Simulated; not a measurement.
# B2O (built on the sites of a database entry of Al2O): a soft mode frozen in, part 2 of 3

Wanted: the energy along a soft mode of B2O (built on the sites of a database entry of Al2O) and the structure at the end.

DFT PBEsol, scalar-relativistic, plane waves, PAW.

So far, lowest frequency on the path (cm⁻¹): step 2 (the dispersion) -885.

The structure was built from a prototype and need not be the compound's stable phase.

### Step 4. The mode frozen in, largest atomic shift 0.6 Å

The atoms are moved along the unstable eigenvector, the largest shift by 0.6 Å, with the cell fixed.

The input, input.yaml:

```yaml
crystal:
  lattice:
    - [0.0, 2.4148993545, 2.4148993545]
    - [-2.4148993545, 2.4148993545, 0.0]
    - [-2.4148993545, -2.4148993545, 4.829798709]
  atoms:
    - { symbol: B, position: [0.7276819239, 0.6361590381, 0.9084771142] }
    - { symbol: B, position: [0.7723180761, 0.1138409619, 0.3415228858] }
    - { symbol: B, position: [0.2723180761, 0.8638409619, 0.5915228858] }
    - { symbol: B, position: [0.2276819239, 0.3861590381, 0.1584771142] }
    - { symbol: O, position: [-0.0717235194, 0.5358617597, 0.6075852791] }
    - { symbol: O, position: [0.0717235194, -0.0358617597, -0.1075852791] }
kpoints:
  mp_grid: { grid: [12, 12, 12] }
hamiltonian:
  xc: pbesol
scf:
  occupations: { method: methfessel_paxton, width: 0.15 }
output:
  forces: true
  stress: true
  eigenvalues: true
```

On the command line:

```bash
$ dft run input.yaml --threads 4 --pin off --max-ram 7168MiB --backend cpu --events-out ev --progress --plain --runs-dir out
```

Numbers of over 12 decimals in the logs are rounded to 6 here.

The program printed:

```text
[...]
Crystal: 6 atoms, lattice volume = 56.332 Å³
Basis set: ecut = 420 eV, 1105 PW (Γ), exchange–correlation on 48×48×80 points (8 copies of the dense FFT grid, shifted against one another)
Bands: 18, of which v1, the nominal top of the filled ones, is band 12 counted from 1 (11 counted from 0)
Symmetry: 12 space group operations
[...]
k-points: 189 of 1728
[...]
k-point 0: bands = [... 8 lower, 2.6253, 5.0262, 5.4609, 7.6152, 7.6152, 8.2878, 8.2878, 9.8992, ... 2 higher]
  k-point 1: bands = [... 8 lower, 2.6206, 4.7252, 5.6679, 7.6130, 7.6130, 8.3352, 8.3352, 10.0029, ... 2 higher]
  k-point 2: bands = [... 8 lower, 2.6074, 4.2205, 5.9132, 7.6099, 7.6099, 8.4697, 8.4697, 10.2770, ... 2 higher]
  k-point 188: bands = [... 8 lower, 3.3052, 3.6009, 4.7217, 7.0369, 7.8184, 7.9805, 9.6405, 10.3924, ... 2 higher]
[key lines of the parts left out:]
SCF converged after 7 iterations
Free energy (F): -1719.843755 eV
Fermi energy:    6.904563 eV
P = ⅓ Tr σ = -24.8971 GPa (-248.971 kbar)
```

The job ended after 1.8 s (4 threads of Arm Neoverse V2, shared host; peak memory 0.43 GiB).

Numbers from this step:

| Property | Result |
| --- | --- |
| pressure | -24.90 GPa |
| energy from the undistorted cell | -1029 meV/atom |

The energy, extrapolated to zero smearing, is -1029.24 meV/atom against the undistorted cell.

The run ends at a pressure of -24.90 GPa, with forces up to 4.1 eV/Å.

### Step 5. Energy along the mode, all amplitudes (two of the runs are shown above)

An imaginary frequency means negative curvature, so the energy should fall and then rise again as anharmonic terms take over.

Numbers from this step:

```yaml
depth_at_the_lowest_point_sampled: 1029 meV/atom
largest_atomic_shift_at_that_point: 0.6 Å
```

The energy from the parent by largest atomic shift:

```
largest atomic shift (Å)  energy from the parent (meV/atom)
                   0.000                                  0
                   0.040                              -13.5
                   0.080                              -51.4
                   0.140                               -147
                   0.220                               -313
                   0.320                               -532
                   0.450                               -787
                   0.600                              -1029
```

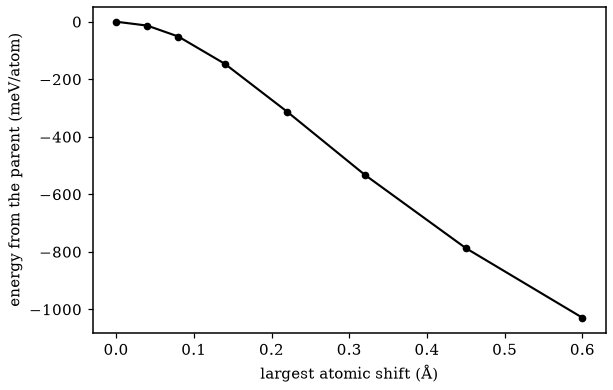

Energy from the parent, plotted against largest atomic shift.

Displacement at unit largest shift by atom:

```
atom   x (Å)   y (Å)   z (Å)   size
  B1  -0.180  -0.180   0.180  0.312
  B2   0.180   0.180  -0.180  0.312
  B3   0.180   0.180  -0.180  0.312
  B4  -0.180  -0.180   0.180  0.312
  O5  -0.577  -0.577   0.577  0.999
  O6   0.577   0.577  -0.577  0.999
```

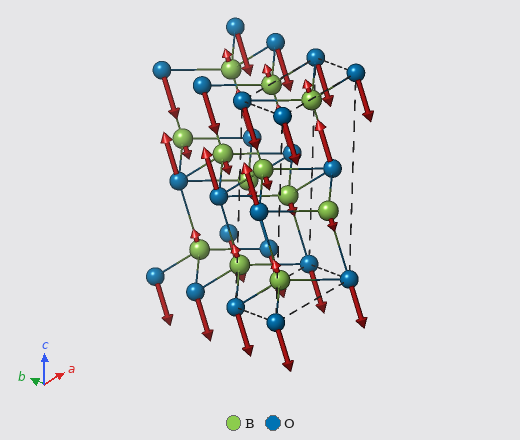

Displacement at unit largest shift as arrows, the longest 0.999 Å. Bonds to atoms that aren't drawn are left out. 1×3×1 cells are drawn. Some periodic images of atoms are drawn too.

The lowest of the steps tried is the last one, at 0.6 Å, 1029 meV/atom below the parent; the bottom of the well need not coincide with a step.

### Step 6. Relaxation from the frozen mode

Starting from the lowest point found, all atoms and the cell are let go, so that strain and other modes of the same symmetry can join in.

input.yaml, as its differences from that of step 4:

```diff
@@ -22 +22,6 @@
   eigenvalues: true
+relax:
+  adjacent_minimum: "off"
+  f_tol: 0.002
+  max_steps: 120
+  cell: { stress_tol: 0.03 }
```

The program printed:

```text
[...]
Crystal: 6 atoms, lattice volume = 56.332 Å³
Basis set: ecut = 420 eV, 1105 PW (Γ), exchange–correlation on 48×48×80 points (8 copies of the dense FFT grid, shifted against one another)
Bands: 18, of which v1, the nominal top of the filled ones, is band 12 counted from 1 (11 counted from 0)
Symmetry: 12 space group operations
[...]
k-points: 189 of 1728
[...]
SCF iter   1: F=—  HF=-1719.859039 eV  |F-HF|=—  |Δ(HF+E_count)|=         —  Δρ=1.22e-2  dr2=7.58e-2  ethr=1.77e-3  ⟨swp⟩=5.0  Hψ=14721  notcnv=0
[...]
SCF iter   7: F=-1719.843755 eV  HF=-1719.843755 eV  |F-HF|=2.28e-9  |Δ(HF+E_count)|=   8.22e-8  S|Δr|=    0.00e0  Δρ=3.62e-6  dr2=1.04e-8  ethr=4.17e-10  ⟨swp⟩=6.5  Hψ=11256  notcnv=0
SCF 1 converged in 7 iterations: F = -1719.843755 eV  dr2 = 1.04e-8
[...]
relax step   1: F+E_penalty+E_count = -1719.84375535 eV  Δ(F+E_penalty+E_count) = +0.000e0 eV  max|allowed force component| = 2.394e0 eV/Å  Δτ_max = 0.0000 Å  P = -24.897 GPa  Ω = 56.332 Å³  (7 SCF iters, dr2 threshold 1.00e-7 eV, accepted)
Crystal: 6 atoms, lattice volume = 51.326 Å³
Basis set: ecut = 420 eV, 1039 PW (Γ), exchange–correlation on 48×48×80 points (8 copies of the dense FFT grid, shifted against one another)
[...]
SCF iter   1: F=—  HF=-1723.222878 eV  |F-HF|=—  |Δ(HF+E_count)|=         —  Δρ=5.22e-2  dr2=3.38e0  ethr=3.10e-3  ⟨swp⟩=6.3  Hψ=18548  notcnv=0
[...]
SCF iter   8: F=-1722.536350 eV  HF=-1722.536350 eV  |F-HF|=1.58e-10  |Δ(HF+E_count)|=   8.49e-7  S|Δr|=    0.00e0  Δρ=8.54e-6  dr2=4.81e-8  ethr=2.50e-9  ⟨swp⟩=8.6  Hψ=17355  notcnv=0
SCF 2 converged in 8 iterations: F = -1722.536350 eV  dr2 = 4.81e-8
[...]
relax step   2: F+E_penalty+E_count = -1722.53635005 eV  Δ(F+E_penalty+E_count) = -2.693e0 eV  max|allowed force component| = 1.502e0 eV/Å  Δτ_max = 0.1714 Å  P = -22.980 GPa  Ω = 51.326 Å³  energy of the carried Pulay correction = +1.774e-2 eV  (8 SCF iters, dr2 threshold 6.00e-7 eV, accepted)
Crystal: 6 atoms, lattice volume = 46.692 Å³
Basis set: ecut = 420 eV, 895 PW (Γ), exchange–correlation on 48×48×80 points (8 copies of the dense FFT grid, shifted against one another)
SCF iter   1: F=—  HF=-1724.828289 eV  |F-HF|=—  |Δ(HF+E_count)|=         —  Δρ=5.02e-2  dr2=3.25e0  ethr=3.10e-3  ⟨swp⟩=6.5  Hψ=18671  notcnv=0
[...]
SCF iter   8: F=-1724.149326 eV  HF=-1724.149326 eV  |F-HF|=1.00e-8  |Δ(HF+E_count)|=   2.27e-7  S|Δr|=    0.00e0  Δρ=8.42e-6  dr2=5.51e-8  ethr=2.50e-9  ⟨swp⟩=8.9  Hψ=16571  notcnv=0
SCF 3 converged in 8 iterations: F = -1724.149326 eV  dr2 = 5.51e-8
relax step   3: F+E_penalty+E_count = -1724.14932625 eV  Δ(F+E_penalty+E_count) = -1.613e0 eV  max|allowed force component| = 1.511e0 eV/Å  Δτ_max = 0.1951 Å  P = -8.133 GPa  Ω = 46.692 Å³  energy of the carried Pulay correction = +3.570e-2 eV  (8 SCF iters, dr2 threshold 6.00e-7 eV, accepted)
[... from here on, the SCF cycles and remarks between the steps are left out ...]
relax step   4: F+E_penalty+E_count = -1723.98855956 eV  Δ(F+E_penalty+E_count) = +1.608e-1 eV  max|allowed force component| = 1.995e0 eV/Å  Δτ_max = 0.1787 Å  P = +34.419 GPa  Ω = 39.935 Å³  energy of the carried Pulay correction = +6.501e-2 eV  (7 SCF iters, dr2 threshold 6.00e-7 eV, rejected (line search))
relax step   5: F+E_penalty+E_count = -1724.75510290 eV  Δ(F+E_penalty+E_count) = -6.058e-1 eV  max|allowed force component| = 9.457e-1 eV/Å  Δτ_max = 0.0942 Å  P = -0.246 GPa  Ω = 45.509 Å³  energy of the carried Pulay correction = +4.055e-2 eV  (10 SCF iters, accepted)
relax step   6: F+E_penalty+E_count = -1725.06971456 eV  Δ(F+E_penalty+E_count) = -3.146e-1 eV  max|allowed force component| = 6.433e-1 eV/Å  Δτ_max = 0.0283 Å  P = +2.269 GPa  Ω = 43.783 Å³  energy of the carried Pulay correction = +4.783e-2 eV  (6 SCF iters, dr2 threshold 6.00e-7 eV, accepted)
relax step   7: F+E_penalty+E_count = -1725.53013768 eV  Δ(F+E_penalty+E_count) = -4.604e-1 eV  max|allowed force component| = 9.267e-1 eV/Å  Δτ_max = 0.0798 Å  P = +7.409 GPa  Ω = 41.160 Å³  energy of the carried Pulay correction = +5.939e-2 eV  (6 SCF iters, dr2 threshold 6.00e-7 eV, accepted)
relax step   8: F+E_penalty+E_count = -1726.46387705 eV  Δ(F+E_penalty+E_count) = -9.337e-1 eV  max|allowed force component| = 1.200e0 eV/Å  Δτ_max = 0.1677 Å  P = +28.397 GPa  Ω = 36.955 Å³  energy of the carried Pulay correction = +7.928e-2 eV  (6 SCF iters, dr2 threshold 6.00e-7 eV, accepted)
relax step   9: F+E_penalty+E_count = -1727.25551882 eV  Δ(F+E_penalty+E_count) = -7.916e-1 eV  max|allowed force component| = 7.772e-1 eV/Å  Δτ_max = 0.1972 Å  P = +38.833 GPa  Ω = 35.555 Å³  energy of the carried Pulay correction = +8.630e-2 eV  (6 SCF iters, dr2 threshold 6.00e-7 eV, accepted)
relax step  10: F+E_penalty+E_count = -1727.82000210 eV  Δ(F+E_penalty+E_count) = -5.645e-1 eV  max|allowed force component| = 5.198e-1 eV/Å  Δτ_max = 0.0322 Å  P = -1.534 GPa  Ω = 40.334 Å³  energy of the carried Pulay correction = +6.316e-2 eV  (6 SCF iters, dr2 threshold 6.00e-7 eV, accepted)
relax step  11: F+E_penalty+E_count = -1728.01090956 eV  Δ(F+E_penalty+E_count) = -1.909e-1 eV  max|allowed force component| = 5.646e-1 eV/Å  Δτ_max = 0.0171 Å  P = -0.413 GPa  Ω = 40.557 Å³  energy of the carried Pulay correction = +6.214e-2 eV  (5 SCF iters, dr2 threshold 6.00e-7 eV, accepted)
relax step  12: F+E_penalty+E_count = -1728.06550065 eV  Δ(F+E_penalty+E_count) = -5.459e-2 eV  max|allowed force component| = 2.875e-1 eV/Å  Δτ_max = 0.0437 Å  P = +0.363 GPa  Ω = 40.727 Å³  energy of the carried Pulay correction = +6.136e-2 eV  (6 SCF iters, dr2 threshold 6.00e-7 eV, accepted)
relax step  13: F+E_penalty+E_count = -1727.86004835 eV  Δ(F+E_penalty+E_count) = +2.055e-1 eV  max|allowed force component| = 1.045e0 eV/Å  Δτ_max = 0.0715 Å  P = +0.301 GPa  Ω = 41.536 Å³  energy of the carried Pulay correction = +5.769e-2 eV  (6 SCF iters, dr2 threshold 6.00e-7 eV, rejected (line search))
relax step  14: F+E_penalty+E_count = -1728.07893420 eV  Δ(F+E_penalty+E_count) = -1.343e-2 eV  max|allowed force component| = 7.441e-2 eV/Å  Δτ_max = 0.0122 Å  P = -0.526 GPa  Ω = 40.961 Å³  energy of the carried Pulay correction = +6.029e-2 eV  (9 SCF iters, accepted)
[...]
relax step  47: F+E_penalty+E_count = -1730.65318969 eV  Δ(F+E_penalty+E_count) = +2.135e-3 eV  max|allowed force component| = 1.114e-2 eV/Å  Δτ_max = 0.0200 Å  P = -0.001 GPa  Ω = 44.992 Å³  energy of the carried Pulay correction = -2.817e-3 eV  (6 SCF iters, dr2 threshold 2.79e-7 eV, accepted)
relax step  48: F+E_penalty+E_count = -1730.64705041 eV  Δ(F+E_penalty+E_count) = +6.139e-3 eV  max|allowed force component| = 1.064e-1 eV/Å  Δτ_max = 0.0245 Å  P = +0.054 GPa  Ω = 45.523 Å³  energy of the carried Pulay correction = -5.681e-3 eV  (6 SCF iters, dr2 threshold 9.83e-8 eV, rejected (line search))
relax step  49: F+E_penalty+E_count = -1730.65266843 eV  Δ(F+E_penalty+E_count) = +5.213e-4 eV  max|allowed force component| = 1.827e-4 eV/Å  Δτ_max = 0.0046 Å  P = +0.008 GPa  Ω = 45.100 Å³  energy of the carried Pulay correction = -3.402e-3 eV  (8 SCF iters, accepted)
relax step  50: F+E_penalty+E_count = -1730.65227028 eV  Δ(F+E_penalty+E_count) = +3.982e-4 eV  max|allowed force component| = 4.676e-4 eV/Å  Δτ_max = 0.0028 Å  P = +0.005 GPa  Ω = 45.172 Å³  energy of the carried Pulay correction = -3.808e-3 eV  (7 SCF iters, accepted)
relax step  51: F+E_penalty+E_count = -1730.65648368 eV  Δ(F+E_penalty+E_count) = -4.213e-3 eV  max|allowed force component| = 4.157e-4 eV/Å  Δτ_max = 0.0000 Å  P = +0.051 GPa  Ω = 45.172 Å³  stress off target by 1.87e-1 GPa  SCF on the basis re-selected at this cell (its energy is not comparable with the rows above)  (6 SCF iters)
relax step  52: F+E_penalty+E_count = -1730.65474845 eV  Δ(F+E_penalty+E_count) = +1.735e-3 eV  max|allowed force component| = 1.373e-3 eV/Å  Δτ_max = 0.0149 Å  P = +0.042 GPa  Ω = 45.557 Å³  energy of the carried Pulay correction = -2.003e-3 eV  (6 SCF iters, dr2 threshold 8.73e-8 eV, accepted)
relax step  53: F+E_penalty+E_count = -1730.65430796 eV  Δ(F+E_penalty+E_count) = +4.405e-4 eV  max|allowed force component| = 6.264e-4 eV/Å  Δτ_max = 0.0031 Å  P = +0.025 GPa  Ω = 45.641 Å³  energy of the carried Pulay correction = -2.454e-3 eV  (5 SCF iters, dr2 threshold 1.60e-8 eV, accepted)
relax step  54: F+E_penalty+E_count = -1730.65694648 eV  Δ(F+E_penalty+E_count) = -2.639e-3 eV  max|allowed force component| = 3.903e-4 eV/Å  Δτ_max = 0.0000 Å  P = +0.052 GPa  Ω = 45.641 Å³  stress off target by 1.30e-1 GPa  SCF on the basis re-selected at this cell (its energy is not comparable with the rows above)  (6 SCF iters)
relax step  55: F+E_penalty+E_count = -1730.65557302 eV  Δ(F+E_penalty+E_count) = +1.373e-3 eV  max|allowed force component| = 6.172e-4 eV/Å  Δτ_max = 0.0108 Å  P = -0.026 GPa  Ω = 45.935 Å³  energy of the carried Pulay correction = -1.455e-3 eV  (6 SCF iters, dr2 threshold 4.25e-8 eV, accepted)
relax step  56: F+E_penalty+E_count = -1730.65585228 eV  Δ(F+E_penalty+E_count) = -2.793e-4 eV  max|allowed force component| = 2.006e-4 eV/Å  Δτ_max = 0.0020 Å  P = -0.005 GPa  Ω = 45.879 Å³  energy of the carried Pulay correction = -1.179e-3 eV  (7 SCF iters, accepted)
relax step  57: F+E_penalty+E_count = -1730.65706741 eV  Δ(F+E_penalty+E_count) = -1.215e-3 eV  max|allowed force component| = 2.536e-4 eV/Å  Δτ_max = 0.0000 Å  P = +0.037 GPa  Ω = 45.879 Å³  stress off target by 7.71e-2 GPa  SCF on the basis re-selected at this cell (its energy is not comparable with the rows above)  (6 SCF iters)
relax step  58: F+E_penalty+E_count = -1730.65629260 eV  Δ(F+E_penalty+E_count) = +7.748e-4 eV  max|allowed force component| = 9.393e-4 eV/Å  Δτ_max = 0.0061 Å  P = +0.009 GPa  Ω = 46.046 Å³  energy of the carried Pulay correction = -8.298e-4 eV  (6 SCF iters, dr2 threshold 1.49e-8 eV, accepted)
relax step  59: F+E_penalty+E_count = -1730.65715544 eV  Δ(F+E_penalty+E_count) = -8.628e-4 eV  max|allowed force component| = 1.034e-3 eV/Å  Δτ_max = 0.0000 Å  P = +0.024 GPa  Ω = 46.046 Å³  stress off target by 3.87e-2 GPa  SCF on the basis re-selected at this cell (its energy is not comparable with the rows above)  (6 SCF iters)
relax step  60: F+E_penalty+E_count = -1730.64615420 eV  Δ(F+E_penalty+E_count) = +1.100e-2 eV  max|allowed force component| = 2.740e-1 eV/Å  Δτ_max = 0.0058 Å  P = +0.610 GPa  Ω = 46.136 Å³  energy of the carried Pulay correction = -3.905e-4 eV  (6 SCF iters, dr2 threshold 3.75e-9 eV, rejected (line search))
relax step  61: F+E_penalty+E_count = -1730.65705702 eV  Δ(F+E_penalty+E_count) = +9.841e-5 eV  max|allowed force component| = 2.830e-4 eV/Å  Δτ_max = 0.0008 Å  P = +0.018 GPa  Ω = 46.068 Å³  energy of the carried Pulay correction = -1.063e-4 eV  (8 SCF iters, accepted)
relax step  62: F+E_penalty+E_count = -1730.65602036 eV  Δ(F+E_penalty+E_count) = +1.037e-3 eV  max|allowed force component| = 8.020e-4 eV/Å  Δτ_max = 0.0078 Å  P = -0.007 GPa  Ω = 46.282 Å³  energy of the carried Pulay correction = -1.180e-3 eV  (6 SCF iters, dr2 threshold 9.67e-9 eV, accepted)
[...]
SCF iter   6: F=-1730.657245 eV  HF=-1730.657245 eV  |F-HF|=4.55e-12  |Δ(HF+E_count)|=  7.80e-11  S|Δr|=    0.00e0  Δρ=4.91e-8  dr2=4.68e-13  ethr=1.00e-12  ⟨swp⟩=7.8  Hψ=18127  notcnv=0
SCF 63 converged in 6 iterations: F = -1730.657245 eV  dr2 = 4.68e-13
relax step  63: F+E_penalty+E_count = -1730.65724473 eV  Δ(F+E_penalty+E_count) = -1.224e-3 eV  max|allowed force component| = 9.624e-4 eV/Å  Δτ_max = 0.0000 Å  P = +0.004 GPa  Ω = 46.282 Å³  stress off target by 2.57e-2 GPa  SCF on the basis re-selected at this cell (its energy is not comparable with the rows above)  (6 SCF iters)
[...]
SCF converged after 6 iterations
[...]
Free energy (F): -1730.657245 eV
[...]
Internal energy: -1730.655748 eV  (E = F + TS)
E sigma→0 (E₀):  -1730.656871 eV
Entropy (-TS):   -0.001497 eV (-0.249 meV/atom)
Fermi energy:    9.258682 eV
[...]
--- Forces (eV/Å), atoms counted from 1 ---
  atom   1  B     -0.00056695    -0.00056695     0.00056695
  atom   2  B      0.00096242     0.00096242    -0.00096242
  atom   3  B      0.00056695     0.00056695    -0.00056695
  atom   4  B     -0.00096242    -0.00096242     0.00096242
  atom   5  O     -0.00013938    -0.00013938     0.00013938
  atom   6  O      0.00013938     0.00013938    -0.00013938
  max |Σ_I F_I| component: 7.41e-17 eV/Å
--- Stress (GPa, compression-positive) ---
        0.004015       0.010835      -0.010835
        0.010835       0.004015      -0.010835
       -0.010835      -0.010835       0.004015
  P = ⅓ Tr σ = 0.0040 GPa (0.040 kbar)
--- Band table (eV; the first three rows and the last of 189) ---
  k-point 0: bands = [... 8 lower, 3.9693, 3.9693, 5.7310, 14.8260, 14.8837, 16.0821, 16.0821, 17.2955, ... 2 higher]
  k-point 1: bands = [... 8 lower, 3.9693, 3.9693, 5.7525, 14.5523, 15.1705, 16.0821, 16.0821, 17.2925, ... 2 higher]
  k-point 2: bands = [... 8 lower, 3.9694, 3.9694, 5.8109, 14.2790, 15.4833, 16.0821, 16.0821, 17.2407, ... 2 higher]
  k-point 188: bands = [... 8 lower, 2.8748, 3.8756, 3.8758, 6.9123, 8.5209, 8.5329, 11.6461, 15.6756, ... 2 higher]
--- Relaxed structure (54 steps of the walk, 47 accepted, 9 SCFs on fresh bases) ---
  F+E_penalty+E_count = -1730.65724473 eV   max|allowed force component| = 9.624e-4 eV/Å   (the final SCF, on the basis selected at the relaxed cell)
  cell:  # Å, volume = 46.2820 Å³
    - [1.1102230246251565e-16, 1.672834, 1.672834]
    - [-1.672834, 1.672834, 0.0]
    - [-4.955349, -4.955349, 6.628183]
  atoms:
    - { symbol: B, position: [0.660301, 0.669850, 1.009549] }
    - { symbol: B, position: [0.790999, 0.104501, 0.313502] }
    - { symbol: B, position: [0.339699, 0.830150, 0.490451] }
    - { symbol: B, position: [0.209001, 0.395499, 0.186498] }
    - { symbol: O, position: [-0.036683, 0.518341, 0.555024] }
    - { symbol: O, position: [0.036683, -0.018341, -0.055024] }
```

It took 2.2 min on 4 threads; peak memory 0.51 GiB; 8.4 min of CPU time.

(Continued in part 3 of 3.)

[Logs are printed without paths, hosts, clocks, repeated set-up lines and the standing remarks that a program may print on its own settings, such as how far it seeks lower states.]

[Hosts, paths, dates, database ids (printed as entryN), source tags and the programs' standing remarks are cut or masked in the printed files.]
